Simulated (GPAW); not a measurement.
## STM contrast on In2Se2 monolayer

Wanted: filled- and empty-state images of In2Se2 monolayer, with its work function.

Method: GPAW, PAW setups; layer in a repeated cell with vacuum, relaxation of atoms and in-plane cell, in the first sound run; inputs show where later runs differ, in GPAW 26.7.0.

### 1. Starting point

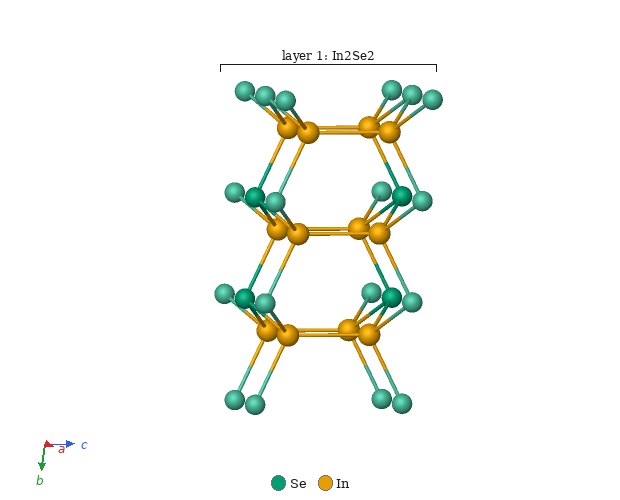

Start, viewed from the side, with the c axis across the page; selenium teal, indium orange. 1×2×1 cells are drawn. Some periodic images of atoms are drawn too.

The cell holds 4 atoms: 2 Se and 2 In. Cell: a = 4.134 Å, b = 4.134 Å, c = 19.143 Å, α = 90.0°, β = 90.0°, γ = 120.0°. Vacuum lies along c.

### 2. Relaxation

The atoms are relaxed first, since the surface dipole, and with it the work function, follows the positions of the outer layers.

run.py reads:

```python
import json
import numpy as np
from ase import Atoms
from ase.filters import FrechetCellFilter
from ase.optimize import BFGS
from gpaw import GPAW, PW

slab = Atoms(
    ['Se', 'In', 'In', 'Se'],
    positions=[
        [-0.00000, 2.38677, 7.00000],
        [0.00000, 0.00000, 8.15145],
        [0.00000, 0.00000, 10.99145],
        [-0.00000, 2.38677, 12.14291]],
    cell=[[4.134, 0.0, 0.0], [-2.067, 3.58015, 0.0], [0.0, 0.0, 19.1429]],
    pbc=[True, True, True])

slab.calc = GPAW(mode=PW(600), xc='PBE', kpts={'size': (9, 9, 1), 'gamma': True},
                 occupations={'name': 'fermi-dirac', 'width': 0.05}, nbands='160%',
                 convergence={'density': 1e-05}, maxiter=200,
                 symmetry={'tolerance': 1e-3}, txt='slab.txt')
result = {}
# The in-plane cell is free; stress needs a cell that repeats along all three vectors
path = []
opt = BFGS(FrechetCellFilter(slab, mask=[1, 1, 0, 0, 0, 1]), maxstep=0.2)
opt.attach(lambda: path.append((slab.get_potential_energy(), slab.positions.tolist(), slab.get_forces().tolist())))
result['relaxed'] = bool(opt.run(fmax=0.02, steps=45))
result['path'] = path
result['cell'] = slab.cell.tolist()
print('in-plane lattice', slab.cell.cellpar().round(4)[[0, 1, 5]])
energy = slab.get_potential_energy()
fermi = slab.calc.get_fermi_level()
v = slab.calc.get_electrostatic_potential().mean((0, 1)) - fermi
n = slab.calc.get_pseudo_density().mean((0, 1))
L = slab.cell[2, 2]
z = np.arange(len(v)) * L / len(v)
low, high = slab.positions[:, 2].min(), slab.positions[:, 2].max()
below, above = np.interp([low - 4.8, high + 4.8], z, v)
slopes = [np.interp(x, z, np.gradient(v, z)) for x in (low - 4.8, high + 4.8)]
eps = np.array([[slab.calc.get_eigenvalues(k, s) for k in range(len(slab.calc.get_ibz_k_points()))]
                for s in range(slab.calc.get_number_of_spins())]) - fermi
top, bottom = eps[eps < 0].max(), eps[eps > 0].min()
dipole = slab.get_dipole_moment()[2]
print(f'energy {energy:.4f} eV, Fermi level {fermi:.4f} eV, dipole {dipole:.5f} e A')
print(f'potential 4.8 A off the faces, from the Fermi level: lower {below:.4f} eV, upper {above:.4f} eV')
print(f'slope of the potential there: lower {slopes[0]:.5f}, upper {slopes[1]:.5f} eV/A')
print(f'nearest levels on the mesh: {top:.4f} and {bottom:.4f} eV')
print('magnetic moment', round(slab.get_magnetic_moment(), 3))
result.update(energy=energy, fermi=fermi, dipole=dipole, below=below, above=above, slopes=slopes, edges=[top, bottom],
              z=z.tolist(), v=v.tolist(), n=n.tolist(), positions=slab.positions.tolist(),
              forces=slab.get_forces(apply_constraint=False).tolist(), moments=slab.get_magnetic_moments().tolist())
json.dump(result, open('result.json', 'w'))
```

The run is started by

```sh
$ OMP_NUM_THREADS=1 OPENBLAS_NUM_THREADS=1 python run.py
```

The log of the run:

```text
Step          Energy          fmax
BFGS:    0      -14.604194        0.590016
BFGS:    1      -14.620387        0.434153
BFGS:    2      -14.642888        0.151691
BFGS:    3      -14.644378        0.149022
BFGS:    4      -14.665222        0.034417
BFGS:    5      -14.665374        0.014636
in-plane lattice [  4.0773   4.0773 120.    ]
energy -14.6654 eV, Fermi level -0.9505 eV, dipole 0.00020 e A
potential 4.8 A off the faces, from the Fermi level: lower 5.1667 eV, upper 5.1665 eV
slope of the potential there: lower -0.00007, upper 0.00016 eV/A
nearest levels on the mesh: -0.7800 and 0.6451 eV
magnetic moment 0.0
```

Elapsed: 5 min, on 1 thread of Arm Neoverse V2, shared host; peak memory 0.41 GiB.

This step gave:

| Item | Value |
| --- | --- |
| dipole along the normal | 1.97e-4 e·Å |
| levels nearest the Fermi level on the mesh | -0.7800, 0.6451 eV from the Fermi level |

The electrostatic potential energy of an electron (without an applied field's), less the Fermi level, planar mean oscillates, so the rows of the table below give means over windows of 1 Å about each position, cut where the curve ends. Its maxima inside the range that stand out by 2 % of the span (Å: eV): 7.5: -6.73, 9.6: 2.39, 11.6: -6.73. Its minima: 6.9: -13.0, 8.1: -12.3, 11.0: -12.3, 12.2: -13.0.

Table of electrostatic potential energy of an electron (without an applied field's), less the Fermi level, planar mean by z; means over each step:

```
z (Å)  electrostatic potential energy of an electron (without an applied field's), less the Fermi level, planar mean (eV)
    0                                                                                                                5.17
    1                                                                                                                5.17
    2                                                                                                                5.17
    3                                                                                                                5.17
    4                                                                                                                5.16
    5                                                                                                                4.96
    6                                                                                                                1.50
    7                                                                                                               -9.81
    8                                                                                                               -9.90
    9                                                                                                               -1.06
   10                                                                                                               0.232
   11                                                                                                               -9.85
   12                                                                                                               -9.78
   13                                                                                                              -0.164
   14                                                                                                                4.86
   15                                                                                                                5.15
   16                                                                                                                5.17
   17                                                                                                                5.17
   18                                                                                                                5.17
   19                                                                                                                5.17
```

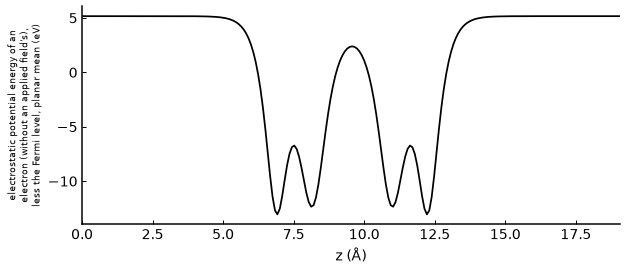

Electrostatic potential energy of an electron (without an applied field's), less the Fermi level, planar mean against z.

The pseudo valence density, planar mean oscillates, so the rows of the table below give means over windows of 1.71 Å about each position, cut where the curve ends. Its maxima inside the range that stand out by 2 % of the span (Å: e/Å³): 6.5: 0.267, 8.2: 0.956, 10.9: 0.956, 12.6: 0.267. Its minima: 6.8: 0.168, 9.6: 0.0750, 12.3: 0.168.

The pseudo valence density, planar mean by z; means over each step:

```
z (Å)  pseudo valence density, planar mean (e/Å³)
 2.56                                      1.4e-5
 4.28                                     0.00203
 5.98                                       0.127
 7.70                                       0.543
 9.41                                       0.143
11.12                                       0.555
12.82                                       0.168
14.54                                     0.00546
16.25                                      3.7e-5
```

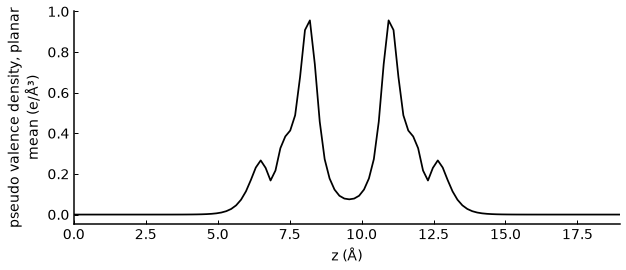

Pseudo valence density, planar mean, plotted against z.

The relaxation lowered the energy of the cell by 0.0612 eV (energies extrapolated to zero smearing; the optimiser's log prints free energies). The largest force left on a free atom is 0.010 eV/Å.

### 3. The slab's potential

With the geometry fixed, the planar mean of the potential gives the vacuum level on each side.

This step: GPAW, PAW setups; slab in vacuum (GPAW 26.7.0).

The cell differs from the one that the last finished run ended in (c 19.143 → 19.372 Å).

run.py reads:

```python
import json
import numpy as np
from ase import Atoms
from ase.dft.stm import STM
from gpaw import GPAW, PW

slab = Atoms(
    ['Se', 'In', 'In', 'Se'],
    positions=[
        [-0.00000, 2.35402, 7.00000],
        [0.00000, 0.00000, 8.27597],
        [-0.00000, 0.00000, 11.09604],
        [-0.00000, 2.35402, 12.37202]],
    cell=[[4.07728, 0.0, 0.0], [-2.03864, 3.53103, 0.0], [0.0, 0.0, 19.372]],
    pbc=[True, True, False])

slab.calc = GPAW(mode=PW(400), xc='PBE', kpts={'size': (9, 9, 1), 'gamma': True},
                 occupations={'name': 'fermi-dirac', 'width': 0.05}, nbands='160%',
                 convergence={'density': 1e-05}, maxiter=200,
                 poissonsolver={'dipolelayer': 'xy'},
                 symmetry={'tolerance': 1e-3}, txt='slab.txt')
result = {}
energy = slab.get_potential_energy()
fermi = slab.calc.get_fermi_level()
v = slab.calc.get_electrostatic_potential().mean((0, 1)) - fermi
n = slab.calc.get_pseudo_density().mean((0, 1))
L = slab.cell[2, 2]
z = np.arange(len(v)) * L / len(v)
low, high = slab.positions[:, 2].min(), slab.positions[:, 2].max()
below, above = np.interp([low - 4.8, high + 4.8], z, v)
slopes = [np.interp(x, z, np.gradient(v, z)) for x in (low - 4.8, high + 4.8)]
eps = np.array([[slab.calc.get_eigenvalues(k, s) for k in range(len(slab.calc.get_ibz_k_points()))]
                for s in range(slab.calc.get_number_of_spins())]) - fermi
top, bottom = eps[eps < 0].max(), eps[eps > 0].min()
dipole = slab.get_dipole_moment()[2]
print(f'energy {energy:.4f} eV, Fermi level {fermi:.4f} eV, dipole {dipole:.5f} e A')
print(f'potential 4.8 A off the faces, from the Fermi level: lower {below:.4f} eV, upper {above:.4f} eV')
print(f'slope of the potential there: lower {slopes[0]:.5f}, upper {slopes[1]:.5f} eV/A')
print(f'nearest levels on the mesh: {top:.4f} and {bottom:.4f} eV')
print('magnetic moment', round(slab.get_magnetic_moment(), 3))
result.update(energy=energy, fermi=fermi, dipole=dipole, below=below, above=above, slopes=slopes, edges=[top, bottom],
              z=z.tolist(), v=v.tolist(), n=n.tolist(), positions=slab.positions.tolist(),
              forces=slab.get_forces(apply_constraint=False).tolist(), moments=slab.get_magnetic_moments().tolist())

# Images need the states of the whole zone, up to time reversal
slab.calc = slab.calc.fixed_density(symmetry={'point_group': False}, txt='states.txt', nbands='220%',
                                    convergence={'bands': 'CBM+0.8'})
stm = STM(slab)
result['stm'] = []
for bias in [-0.5, 0.5]:
    height = high + 3.0
    current = stm.get_averaged_current(bias, height)
    x, y, h = stm.scan(bias, current)
    i, f = divmod(height / L * stm.ldos.shape[2], 1)
    I = abs((1 - f) * stm.ldos[:, :, int(i)] + f * stm.ldos[:, :, int(i) + 1])
    print(f'bias {bias} V: mean current at 3.0 A {current:.4e}, corrugation {np.ptp(h):.4f} A')
    result['stm'].append(dict(bias=bias, current=current, h=(h - high).tolist(), I=I.tolist()))
json.dump(result, open('result.json', 'w'))
```

The log of the run:

```text
energy -14.3585 eV, Fermi level -1.0018 eV, dipole 0.00032 e A
potential 4.8 A off the faces, from the Fermi level: lower 5.1705 eV, upper 5.1678 eV
slope of the potential there: lower -0.00018, upper 0.00018 eV/A
nearest levels on the mesh: -0.7786 and 0.6438 eV
magnetic moment 0.0
bias -0.5 V: mean current at 3.0 A 0.0000e+00, corrugation 0.0000 A
bias 0.5 V: mean current at 3.0 A 0.0000e+00, corrugation 0.0000 A
```

It took 97 s on 1 thread; peak memory 0.45 GiB.

Numbers from this step:

| Property | Result |
| --- | --- |
| dipole along the normal | 3.24e-4 e·Å |
| levels nearest the Fermi level on the mesh | -0.7786, 0.6438 eV from the Fermi level |
| upper work function | 5.168 eV |
| lower work function | 5.171 eV |
| upper ionisation energy | 5.946 eV |

The electrostatic potential energy of an electron (without an applied field's), less the Fermi level, planar mean oscillates, so the rows of the table below give means over windows of 2 Å about each position, cut where the curve ends. Its maxima inside the range that stand out by 2 % of the span (Å: eV): 7.6: -6.73, 9.7: 2.39, 11.7: -6.73. Its minima: 7.0: -13.0, 8.3: -12.3, 11.1: -12.3, 12.4: -13.0.

Table of electrostatic potential energy of an electron (without an applied field's), less the Fermi level, planar mean by z; means over each step:

```
z (Å)  electrostatic potential energy of an electron (without an applied field's), less the Fermi level, planar mean (eV)
    0                                                                                                                5.17
    2                                                                                                                5.17
    4                                                                                                                5.15
    6                                                                                                               0.360
    8                                                                                                               -8.82
   10                                                                                                               -1.26
   12                                                                                                               -8.96
   14                                                                                                                4.18
   16                                                                                                                5.16
   18                                                                                                                5.17
```

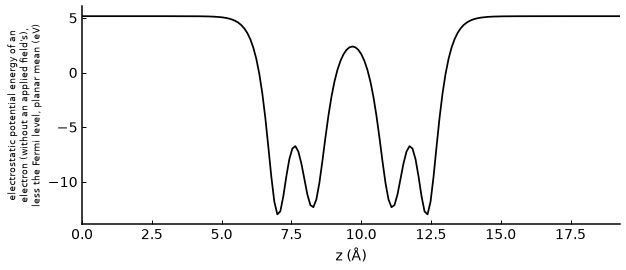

Electrostatic potential energy of an electron (without an applied field's), less the Fermi level, planar mean, plotted against z.

The pseudo valence density, planar mean oscillates, so the rows of the table below give means over windows of 1.51 Å about each position, cut where the curve ends. Its maxima inside the range that stand out by 2 % of the span (Å: e/Å³): 6.7: 0.263, 8.2: 0.938, 11.2: 0.938, 12.7: 0.263. Its minima: 6.9: 0.184, 9.7: 0.0750, 12.5: 0.184.

Table of pseudo valence density, planar mean by z; means over each step:

```
z (Å)  pseudo valence density, planar mean (e/Å³)
 2.27                                      3.9e-6
 3.78                                      2.9e-4
 5.29                                      0.0239
 6.80                                       0.237
 8.31                                       0.571
 9.82                                       0.123
11.33                                       0.594
12.84                                       0.187
14.35                                      0.0115
15.86                                      1.4e-4
17.37                                      2.0e-6
```

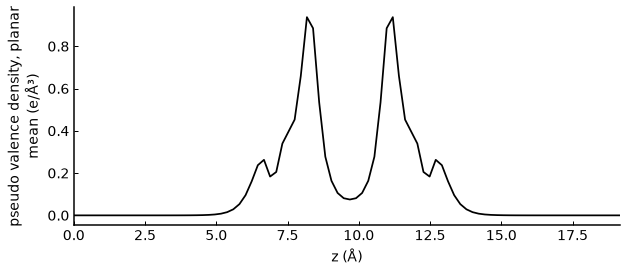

Pseudo valence density, planar mean, plotted against z.

The layer is gapped, so the Fermi level lies somewhere inside the gap, set by smearing and numerics, and these work functions are no property of the material; the band edges below the vacuum level are. The potential is flat to 1.8e-4 eV/Å where it is read, so the vacuum is wide enough. At -0.5 and 0.5 V the search found no usable constant-current contour near the set height, since the window lies inside the gap and carries no current, so the printed corrugation is no image; it is left out.

### 4. Outcome

```yaml
work_function_both_faces_fermi_level_placed_in_the_gap_by_the_smearing: 5.17 eV
ionisation_energy_from_the_upper_face_highest_filled_level_on_the_mesh: 5.95 eV
electron_affinity_from_the_upper_face_lowest_empty_kohn_sham_level_on_the_mesh: 4.52 eV
dipole_along_the_normal: 3.2e-4 e Å
```

With plane waves and PBE the ionisation energy from the upper face is 5.95 eV and the Kohn-Sham electron affinity 4.52 eV. The levels nearest the Fermi level on the mesh lie 1.42 eV apart, so the slab is gapped there: the smearing puts the Fermi level inside the gap, and from either face the ionisation energy is the work function plus 0.78 eV. Both are Kohn-Sham levels on the mesh, and semilocal gaps are too small, so the affinity tends to come out too large and the ionisation energy too small. The small printed dipole stands for a step of -4.1 meV from the lower to the upper face, and the probes find -2.7 meV; values this small are near the numerical noise of both. The layer's cell and atoms come from the relaxation; spin-orbit coupling and temperature are left out.

[Logs are printed without paths, hosts, clocks, repeated set-up lines and the standing remarks that a program may print on its own settings, such as how far it seeks lower states.]

[Hosts, paths, dates, database ids (printed as entryN), source tags and the programs' standing remarks are cut or masked in the printed files.]
